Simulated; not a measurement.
**Zr2NF2 monolayer: phonon inputs changed**

Aim: a phonon run on Zr2NF2 monolayer at the usual settings, then tests of other inputs against it.

Program: an electronic-structure code. Level of theory: DFT PBE, scalar-relativistic, plane waves, PAW; PAW set soft_1. Results are calculated unless marked as measured.

## Step 1: The starting structure

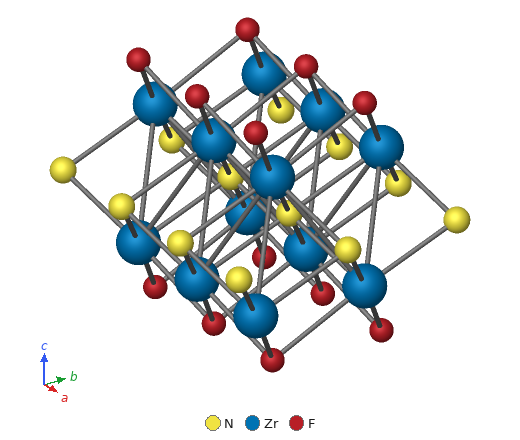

The cell as given, slightly off an axis (nitrogen yellow, zirconium blue, fluorine red). 3×2×1 cells are drawn. Some periodic images of atoms are drawn too.

The cell holds 5 atoms: 1 N, 2 Zr and 2 F. Cell: a = 3.300 Å, b = 3.300 Å, c = 33.200 Å, α = 90.0°, β = 90.0°, γ = 120.0°. Vacuum lies along c.

## Step 2: Zone-centre response

The cell comes from relaxations at this level that are not shown. The zone centre comes first: it holds the modes that light can see, as far as symmetry allows. No field response is asked, since the mesh shows no gap.

input.yaml

```yaml
crystal:
  lattice:
    - [3.2996674102, 0.0, 0.0]
    - [-1.6498337051, 2.8575958013, 0.0]
    - [0.0, 0.0, 33.2]
  atoms:
    - { symbol: "N", position: [0.0, 0.0, 0.3012048193] }
    - { symbol: Zr, position: [0.3333333333, 0.6666666667, 0.336144267] }
    - { symbol: Zr, position: [0.6666666667, 0.3333333333, 0.2662653715] }
    - { symbol: F, position: [0.6666666667, 0.3333333333, 0.3760916039] }
    - { symbol: F, position: [0.3333333333, 0.6666666667, 0.2263180347] }
  periodic: [true, true, false]
kpoints:
  mp_grid: { grid: [12, 12, 1] }
hamiltonian:
  xc: pbe
  pseudopotentials: { kind: paw, paw: { folder: soft_1 } }
scf:
  occupations: { method: methfessel_paxton, width: 0.2 }
output:
  eigenvalues: true
phonons:
  method: dfpt
```

Launch:

```console
$ dft run input.yaml --threads 4 --pin off --max-ram 16384MiB --backend cpu --events-out ev --progress --plain --runs-dir out
```

Numbers of over 12 decimals in the logs are rounded to 6 here.

The log of the run:

```text
Warning: crystal.symmetry: narrowed to the stabiliser of the run's FFT grids — unitary ops 12 → 6. A phonons.method: dfpt run fills in the rows of the dynamical matrix that it does not solve by its symmetry operations, which is exact only for operations that map its FFT grids onto themselves: filled in by any other, the frequencies could depend on the order in which like atoms are typed, or, by more than the grids' own error, on where the crystal sits among the grids' points. Excluded: 6 operations. The run can therefore solve more perturbations, solve them on more k-points, or both, and cost more. [rest of the remark cut]
Engine: dft, aarch64-unknown-linux-gnu
Pseudopotentials: kind: paw
Pseudopotential: N, paw, valence charge 5, recommended cutoff 420 eV (normal), soft_1/N.paw
Pseudopotential: Zr, paw, valence charge 12, recommended cutoff 420 eV (normal), soft_1/Zr.paw
Pseudopotential: F, paw, valence charge 7, recommended cutoff 420 eV (normal), soft_1/F.paw
Functional definition: PBE
  parameter kappa = 0.804
  parameter beta = 0.066725
  exchange = pbe_x(kappa = kappa, mu = beta*pi^2/3)
  correlation = pbe_c(beta = beta)
Crystal: 5 atoms, lattice volume = 313.047 Å³
Basis set: ecut = 420 eV, 6243 PW (Γ), exchange–correlation on 48×48×450 points (8 copies of the dense FFT grid, shifted against one another)
Bands: 27, of which v1, the nominal top of the filled ones, is band 22 counted from 1 (21 counted from 0)
Symmetry: 12 space group operations
k-points: 43 of 144 (irreducible under 2 space group operations, time reversal used)
Non-local potential: N, projectors of the file, l = 0: 2, l = 1: 2, l = 2: 1
Non-local potential: Zr, projectors of the file, l = 0: 3, l = 1: 2, l = 2: 2, l = 3: 1
Non-local potential: F, projectors of the file, l = 0: 2, l = 1: 2, l = 2: 1
PAW form: soft (Blöchl's): semilocal exchange-correlation on the pseudo side does not see the compensation charge
PAW one-centre angular grid: N, 110 points (default); XC on 64 Gauss nodes
PAW one-centre angular grid: Zr, 590 points (default); XC on 64 Gauss nodes
PAW one-centre angular grid: F, 110 points (default); XC on 64 Gauss nodes
Initial density: superposition of atomic densities (neutral atoms: chi_scale 0, normalization atom)
Initial wavefunctions: pseudopotential atomic-orbital guess
Functional: x = pbe(κ = 0.804, μ = 0.219515), c = pbe(β = 0.066725)
SCF iter   1: F=—  HF=-10379.375153 eV  |F-HF|=—  |Δ(HF+E_count)|=         —  Δρ=5.65e-2  dr2=1.57e1  ethr=3.10e-3  ⟨swp⟩=11.1  Hψ=8510  notcnv=0
preconditioner: auto → LDOS  [metal: Δε(μ)=0.092 eV  Ē_g=10.220 eV  σ=0.200 eV  W_gap=0.36  n_scr=20 (ndim 8)  ℏωp=10.1 eV  f_vac=0.759  D(μ)=1.81/eV (n_scr^D=10)  β→1.0]
SCF iter   2: F=—  HF=-10377.684100 eV  |F-HF|=—  |Δ(HF+E_count)|=    1.69e0  S|Δr|=    0.00e0  Δρ=6.42e-2  dr2=1.08e1  ethr=3.10e-3  ⟨swp⟩=6.3  Hψ=4173  notcnv=0  defer=34
SCF iter   3: F=—  HF=-10375.288581 eV  |F-HF|=—  |Δ(HF+E_count)|=    2.40e0  S|Δr|=    0.00e0  Δρ=7.03e-3  dr2=2.66e-1  ethr=3.10e-3  ⟨swp⟩=5.4  Hψ=4018  notcnv=0  defer=31
SCF iter   4: F=—  HF=-10375.238215 eV  |F-HF|=—  |Δ(HF+E_count)|=   5.04e-2  S|Δr|=    0.00e0  Δρ=2.86e-3  dr2=1.84e-2  ethr=6.18e-4  ⟨swp⟩=3.4  Hψ=2822  notcnv=0  defer=31
SCF iter   5: F=—  HF=-10375.236386 eV  |F-HF|=—  |Δ(HF+E_count)|=   1.83e-3  S|Δr|=    0.00e0  Δρ=6.98e-4  dr2=1.45e-3  ethr=4.27e-5  ⟨swp⟩=3.1  Hψ=2417  notcnv=0  defer=31
SCF iter   6: F=—  HF=-10375.236649 eV  |F-HF|=—  |Δ(HF+E_count)|=   2.63e-4  S|Δr|=    0.00e0  Δρ=1.84e-4  dr2=1.34e-4  ethr=3.37e-6  ⟨swp⟩=3.4  Hψ=2215  notcnv=0  defer=31
SCF iter   7: F=—  HF=-10375.236688 eV  |F-HF|=—  |Δ(HF+E_count)|=   3.91e-5  S|Δr|=    0.00e0  Δρ=5.55e-5  dr2=1.03e-5  ethr=3.12e-7  ⟨swp⟩=3.9  Hψ=2793  notcnv=0  defer=31
SCF iter   8: F=—  HF=-10375.236700 eV  |F-HF|=—  |Δ(HF+E_count)|=   1.22e-5  S|Δr|=    0.00e0  Δρ=1.32e-5  dr2=5.71e-7  ethr=2.40e-8  ⟨swp⟩=3.5  Hψ=2675  notcnv=0  defer=31
SCF iter   9: F=—  HF=-10375.236531 eV  |F-HF|=—  |Δ(HF+E_count)|=   1.69e-4  S|Δr|=    0.00e0  Δρ=2.27e-6  dr2=1.29e-8  ethr=1.33e-9  ⟨swp⟩=3.6  Hψ=2628  notcnv=0  defer=31
SCF iter  10: F=—  HF=-10375.236531 eV  |F-HF|=—  |Δ(HF+E_count)|=   2.64e-8  S|Δr|=    0.00e0  Δρ=6.02e-7  dr2=6.89e-10  ethr=3.00e-11  ⟨swp⟩=3.6  Hψ=2663  notcnv=0  defer=31
SCF iter  11: F=—  HF=-10375.236531 eV  |F-HF|=—  |Δ(HF+E_count)|=   1.50e-8  S|Δr|=    0.00e0  Δρ=1.55e-7  dr2=7.18e-11  ethr=1.60e-12  ⟨swp⟩=3.7  Hψ=2837  notcnv=0  defer=31
SCF iter  12: F=-10375.236531 eV  HF=-10375.236531 eV  |F-HF|=4.91e-11  |Δ(HF+E_count)|=  1.13e-10  S|Δr|=    0.00e0  Δρ=3.32e-8  dr2=1.93e-12  ethr=1.00e-12  ⟨swp⟩=21.9  Hψ=12100  notcnv=0
SCF 1 converged in 12 iterations: F = -10375.236531 eV  dr2 = 1.93e-12
  greatest PAW one-centre occupation: 0.997 electrons in one spin orbital (limit 2), on the Zr atom at site 2 (counted from 0), in its partial waves of l = 0
DFPT response loops at Γ: preconditioner auto → none (partly filled bands, converged f_vac=0.775); β = 0.50; Broyden in place of MSR1
SCF converged after 12 iterations
Stability not checked: this state was not tested for a lower state beside it, because cold or Methfessel-Paxton smearing, or corrected tetrahedra, fill the levels in a way that the test cannot read (fill_not_monotonic; see scf.lower_state_search)
Free energy (F): -10375.236531 eV
Harris-Foulkes:  -10375.236531 eV  (|F-HF|=4.91e-11)
Internal energy: -10375.231115 eV  (E = F + TS)
E sigma→0 (E₀):  -10375.235177 eV
Entropy (-TS):   -0.005416 eV (-1.083 meV/atom)
Fermi energy:    -3.581725 eV
--- Per-component energies (eV) ---
  E_band       = -952.608194
  E_kinetic    = 1162.719356
  E_local      = -114449.935607  (includes V_loc(G=0)·N_el)
  E_nonlocal   = 358.126965
  E_hartree    = 56486.804207
  E_xc         = -526.165036
  E_vxc        = -642.973392  (∫ρ·V_xc dr)
  E_paw        = -6465.349089  (= ΣΔE_a)
  E_vpaw       = -354.156057  (= ΣTr[D̂ρ^β])
  E_aug_tail   = 0.002199  (compensation charges beyond the density's cutoff)
  E_ewald      = 53058.565890
  E_smearing   = -0.005416  (= −TS)
  E_closure    = 0.000000  (closes the sum)
  Σ components = -10375.236531   (vs F -10375.236531, Δ=0.00e0)
--- Band table (eV; the first three rows and the last of 43) ---
  k-point 0: bands = [... 18 lower, -8.9374, -8.9374, -4.1660, -4.1660, -3.2776, -2.4232, -2.3744, -1.3285, ... 1 higher]
  k-point 1: bands = [... 18 lower, -9.0556, -8.9602, -4.4185, -4.0281, -3.2913, -2.1999, -2.1248, -1.7840, ... 1 higher]
  k-point 2: bands = [... 18 lower, -9.1641, -8.9996, -4.9296, -3.6336, -3.3014, -2.1027, -1.8293, -1.5337, ... 1 higher]
  k-point 42: bands = [... 18 lower, -9.3157, -8.9491, -4.6704, -4.2997, -1.8090, -1.4257, -1.2792, -0.3884, ... 1 higher]
--- Phonons (Γ-DFPT): 10 representative perturbations + reference, on 43 of 144 k-points (Σ response iterations 50) ---
  ASR residual: 2.561e-5 → 0.000e0 eV/Å²; symmetrization residual: 5.748e-6 eV/Å²
  The last average, over the group as it would stand without the narrowing to the FFT grids, took up to 3.006e-6 eV/Å² of the zone centre's force constants
  ASR residual per site (eV/Å²): 2.56e-5 5.32e-6 1.01e-5 1.38e-5 1.22e-5
  Γ frequencies (cm⁻¹): 0.00 0.00 0.00 156.27 156.27 232.01 235.96 235.96 240.11 240.11 388.49 424.23 484.02 602.54 602.54
  non-analytic LO–TO correction: not included (Born effective charges unavailable; polar crystals: no LO–TO splitting at Γ)
```

Wall time 1.7 min (4 threads of Arm Neoverse V2, shared host); peak memory 1.6 GiB.

Reading the cycles: dr2 is the Hartree energy of the density residual (eV), the measure of convergence; HF is the Harris–Foulkes estimate of the energy, which meets the free energy F at convergence.

Numbers from this step:

```yaml
gap_on_the_k_mesh: 0 eV
sum_rule_residual_before_enforcement: 2.56e-5 eV/Å²
point_group: -3m
area_per_atom: 1.886 Å²
highest_optical_mode_at_the_zone_centre_no_lo_to_term: 602.5 cm⁻¹
lowest_optical_zone_centre_mode: 156.3 cm⁻¹
```

Patterns of degenerate modes are one choice out of their space. The modes at Γ (shares of kinetic energy by element, %):

| mode | frequency (cm⁻¹) | symmetry | N % | Zr % | F % |
| --- | --- | --- | --- | --- | --- |
| 1 | 0.0 | acoustic | 6 | 78 | 16 |
| 2 | 0.0 | acoustic | 6 | 78 | 16 |
| 3 | 0.0 | acoustic | 6 | 78 | 16 |
| 4 | 156.3 | Eg | 0 | 76 | 24 |
| 5 | 156.3 | Eg | 0 | 76 | 24 |
| 6 | 232.0 | A1g | 0 | 65 | 35 |
| 7 | 236.0 | Eg | 0 | 24 | 76 |
| 8 | 236.0 | Eg | 0 | 24 | 76 |
| 9 | 240.1 | Eu | 1 | 15 | 84 |
| 10 | 240.1 | Eu | 1 | 15 | 84 |
| 11 | 388.5 | A2u | 9 | 10 | 80 |
| 12 | 424.2 | A1g | 0 | 35 | 65 |
| 13 | 484.0 | A2u | 85 | 12 | 4 |
| 14 | 602.5 | Eu | 93 | 7 | 0 |
| 15 | 602.5 | Eu | 93 | 7 | 0 |

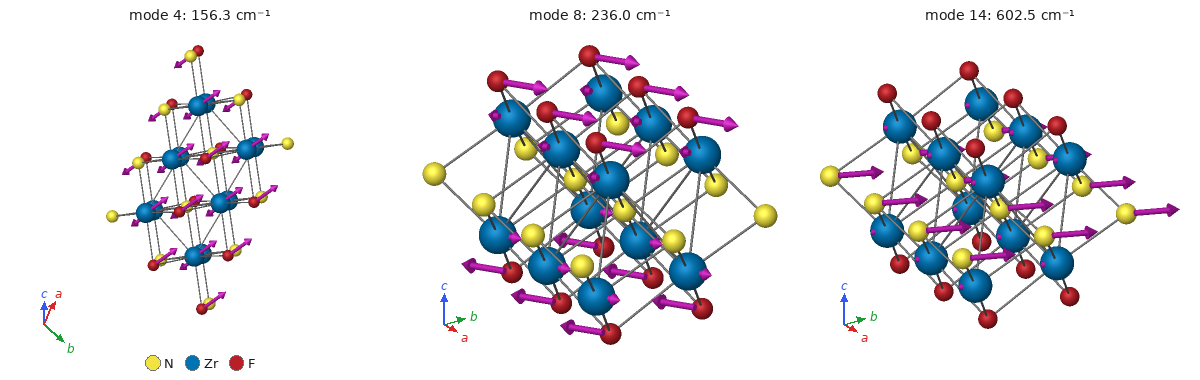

Displacement patterns of modes 4, 8 and 14 at Γ; arrows are exaggerated. 3×2×1 cells are drawn. Some periodic images of atoms are drawn too.

Before it was imposed, the acoustic sum rule was missed by 2.6e-5 eV/Å². Small misses are needed for a sound result but don't prove that mesh and cutoff are converged. The lowest optical mode is real, 156 cm⁻¹.

## Step 3: Response at finite wavevector

Stability and thermal properties need the whole zone. Linear response on a 6×6×1 q mesh gives force constants as far as a supercell of that size would.

Edit input.yaml of step 2 so:

```diff
@@ -23 +23,10 @@
   method: dfpt
+  qmesh: [6, 6, 1]
+  temperatures: { t_max: 1000, t_step: 50 }
+  qpath:
+    path:
+      - [0.0, 0.0, 0.0]
+      - [0.5, 0.0, 0.0]
+      - [0.33333333, 0.33333333, 0.0]
+      - [0.0, 0.0, 0.0]
+    npoints: 10
```

The log of the run:

```text
[...]
Crystal: 5 atoms, lattice volume = 313.047 Å³
Basis set: ecut = 420 eV, 6243 PW (Γ), exchange–correlation on 48×48×450 points (8 copies of the dense FFT grid, shifted against one another)
Bands: 27, of which v1, the nominal top of the filled ones, is band 22 counted from 1 (21 counted from 0)
Symmetry: 12 space group operations
k-points: 19 of 144 (irreducible under 6 space group operations, time reversal used)
[...]
SCF iter   1: F=—  HF=-10379.375532 eV  |F-HF|=—  |Δ(HF+E_count)|=         —  Δρ=5.65e-2  dr2=1.57e1  ethr=3.10e-3  ⟨swp⟩=11.4  Hψ=3774  notcnv=0
[...]
SCF iter  12: F=-10375.236531 eV  HF=-10375.236531 eV  |F-HF|=2.00e-11  |Δ(HF+E_count)|=  1.73e-10  S|Δr|=    0.00e0  Δρ=3.06e-8  dr2=1.47e-12  ethr=1.00e-12  ⟨swp⟩=21.5  Hψ=5245  notcnv=0
SCF 1 converged in 12 iterations: F = -10375.236531 eV  dr2 = 1.47e-12
[...]
phonons: the bands overlap, so this run is a metal and interpolates without the dipole-dipole term. If the crystal is really an insulator or semiconductor, its LO-TO splitting is missing
NSCF: frozen V_eff on 19 k-points
[...]
DFPT response loops at q = (0, 0, 0) (fractional): preconditioner auto → none (partly filled bands, converged f_vac=0.775); β = 0.50; Broyden in place of MSR1
[...]
SCF converged after 12 iterations
[...]
Free energy (F): -10375.236531 eV
[...]
Internal energy: -10375.231115 eV  (E = F + TS)
E sigma→0 (E₀):  -10375.235177 eV
Entropy (-TS):   -0.005416 eV (-1.083 meV/atom)
Fermi energy:    -3.581725 eV
[...]
--- Band table (eV; the first three rows and the last of 19) ---
  k-point 0: bands = [... 18 lower, -8.9373, -8.9373, -4.1660, -4.1660, -3.2776, -2.4232, -2.3744, -1.3285, ... 1 higher]
  k-point 1: bands = [... 18 lower, -9.0556, -8.9602, -4.4185, -4.0281, -3.2913, -2.1999, -2.1248, -1.7840, ... 1 higher]
  k-point 2: bands = [... 18 lower, -9.1641, -8.9996, -4.9296, -3.6336, -3.3014, -2.1027, -1.8293, -1.5337, ... 1 higher]
  k-point 18: bands = [... 18 lower, -9.3760, -8.9459, -3.7608, -3.6399, -3.6399, -1.3621, -0.8137, -0.8137, ... 1 higher]
--- Phonons (Γ-DFPT): 10 representative perturbations + reference (Σ response iterations 47) ---
  ASR residual: 5.147e-5 → 0.000e0 eV/Å²; symmetrization residual: 4.198e-6 eV/Å²
[...]
ASR residual per site (eV/Å²): 5.15e-5 1.41e-5 1.27e-5 3.79e-5 3.27e-5
[...]
--- Phonons (arbitrary-q DFPT): 7 irreducible q on the 6×6×1 mesh ---
  q = [0.0000, 0.0000, 0.0000] (star 1, of the zone-centre solve; hermiticity 3.53e-7, symmetrization 1.88e-13, taken by the last average 4.07e-8): -0.00 -0.00 0.00 156.27 156.27 232.01 235.96 235.96 240.11 240.11 388.49 424.23 484.02 602.54 602.54
  q = [0.0000, 0.1667, 0.0000] (star 6, 15 solved perturbations on 78 of 144 k-point pairs; hermiticity 3.61e-7, symmetrization 7.61e-11, taken by the last average 3.83e-7): 40.36 64.79 105.55 154.85 157.78 219.87 238.14 238.78 241.06 250.13 373.01 379.93 482.88 593.27 598.13
[...]
q = [0.1667, 0.1667, 0.0000] (star 6, 10 solved perturbations in 1110 linear systems a pass and spin channel, the states on 144 of 144 k-point pairs; hermiticity 2.20e-7, symmetrization 1.29e-10, taken by the last average 3.01e-7): 88.34 105.48 145.71 160.96 171.71 219.09 234.21 234.29 237.07 261.02 352.53 358.59 481.51 578.90 600.18
[...]
sum rule: each row above includes the acoustic sum rule's correction from the zone centre's row sums; it moved no ω² by more than (1.00 cm⁻¹)²
  mesh force constants: q→R imaginary residual 2.11e-18; ASR residual 5.147e-5 → 0.000e0 eV/Å²; symmetrization residual 1.954e-14 eV/Å²
  interpolated dispersion: 31 rows × 15 modes
  density of states and harmonic sums: on the 24×24×1 q-mesh, interpolated from the force constants of a 6×6×1 supercell (no non-analytic term)
  largest difference from the sums on the solved wave vectors: F 2.32e-2 eV, S 2.81e-5 and C_V 4.94e-6 eV/K
  zero-point energy: 0.257560 eV/cell   skipped modes (ω ≤ 0): 5, of them read as no rigid motion or as one in doubt: 2 (2.083e-2 modes/cell left out, lowest -12.19 cm⁻¹)   left out of the sums: 1.74e-3 of the cell's modes: C_V's classical limit lies that fraction below 3 k_B per atom; for a crystal, a wire or a layer, F and S can be off by more, and a phonons.interpolated_qmesh denser along its periods is the remedy for the sampling
```

Elapsed: 24 min, on 4 threads; peak memory 2.9 GiB; 1.6 h of CPU time.

Numbers from this step:

```
sum-rule residual before enforcement                    : 5.15e-5 eV/Å²
lowest frequency on the path                            : -12.40 cm⁻¹
highest frequency on the path or at a solved wavevector : 602.5 cm⁻¹
lowest mode on the q mesh (acoustic modes at Γ apart)   : 40.36 cm⁻¹
```

Frequencies (cm⁻¹) solved at each irreducible wavevector; negative means imaginary. Frequencies by wavevector, by row:

| q in reciprocal lattice units | star | mode 1 | mode 2 | mode 3 | mode 4 | mode 13 | mode 14 | mode 15 |
| --- | --- | --- | --- | --- | --- | --- | --- | --- |
| 0 0 0 | 1 | 0 | 0 | 0 | 156.3 | 484 | 602.5 | 602.5 |
| 0 0.1667 0 | 6 | 40.4 | 64.8 | 105.5 | 154.8 | 482.9 | 593.3 | 598.1 |
| 0 0.3333 0 | 6 | 105.3 | 116.7 | 136.2 | 150.9 | 483.6 | 573.3 | 584.5 |
| 0 -0.5 0 | 3 | 137 | 145.6 | 146 | 178.7 | 481.6 | 563.8 | 590.7 |
| 0.1667 0.1667 0 | 6 | 88.3 | 105.5 | 145.7 | 161 | 481.5 | 578.9 | 600.2 |
| 0.1667 0.3333 0 | 12 | 91.7 | 131.2 | 137.1 | 162.4 | 485.7 | 551.4 | 581.5 |
| 0.3333 0.3333 0 | 2 | 79.7 | 79.7 | 146.6 | 171.7 | 493 | 552.6 | 552.6 |

Symmetry leaves 7 wavevectors to solve. The lowest mode among them, the acoustic zeros apart, lies at q = (0, 0.167, 0) and is real, 40.4 cm⁻¹. Between them the interpolated path dips to 12i cm⁻¹.

## Step 4: Test: a key typed from memory

The change under test: a key typed from memory. Against the base run the input also has no q mesh and a cap on SCF iterations.

This step: DFT PBE, scalar-relativistic, plane waves, PAW.

Edit input.yaml of step 3 so:

```diff
@@ -19,2 +19,3 @@
   occupations: { method: methfessel_paxton, width: 0.2 }
+  max_iter: 80
 output:
@@ -23,10 +24,2 @@
   method: dfpt
-  qmesh: [6, 6, 1]
-  temperatures: { t_max: 1000, t_step: 50 }
-  qpath:
-    path:
-      - [0.0, 0.0, 0.0]
-      - [0.5, 0.0, 0.0]
-      - [0.33333333, 0.33333333, 0.0]
-      - [0.0, 0.0, 0.0]
-    npoints: 10
+  tr2_ph: [2, 2, 2]
```

The log of the run:

```text
Error: YAML parse error: error: line 25 column 3: unknown field `tr2_ph`, expected one of method, supercell, amplitude, qpath, qmesh, interpolated_qmesh, qpoints, eigenvectors, temperatures, dr2_threshold, exx_dynamical_matrix_threshold, symmetry_images, mixed_precision, dielectric, raman, dynamical_quadrupoles, non_analytic_term, field_mesh, carrier_screening, isolated, response_accuracy, lo_to_directions, rigid_mot [...]
  --> <input>:25:3
   |
23 | phonons:
24 |   method: dfpt
25 |   tr2_ph: [2, 2, 2]
   |   ^ unknown field `tr2_ph`, expected one of method, supercell, amplitude, qpath, qmesh, interpolated_qmesh, qpoints, eigenvectors, temperatures, dr2_threshold, exx_dynamical_matrix_threshold, symmetry_images, mixed_precision, dielectric, raman, dynamical_quadrupoles, non_analytic_term, field_mesh, carrier_screening, isolated, response_accuracy, lo_to_directions, rigid_motions, displaced_sites, displacement_patterns, masses, electron_phonon_deformation_potentials, third_order, lattice_thermal_conductivity, electrical_resistivity, superconductivity, electron_phonon_force_constants, electron_occupations, carrier_mobility, self_consistent, thermal_expansion, commensurate_couplings
```

Run time: 0.02 s. Hardware: 4 threads; peak memory 0.023 GiB.

The program refused the input before any cycle.

The program's message: “Error: YAML parse error: error: line 25 column 3: unknown field `tr2_ph`, expected one of method, supercell, amplitude, qpath, qmesh, interpolated_qmesh, qpoints, eigenvectors, temperatures, dr2_thres …”

A key was misspelt on purpose.

(Continued in part 2 of 2.)

[Logs are printed without paths, hosts, clocks, repeated set-up lines and the standing remarks that a program may print on its own settings, such as how far it seeks lower states.]

[Hosts, paths, dates, database ids (printed as entryN), source tags and the programs' standing remarks are cut or masked in the printed files.]
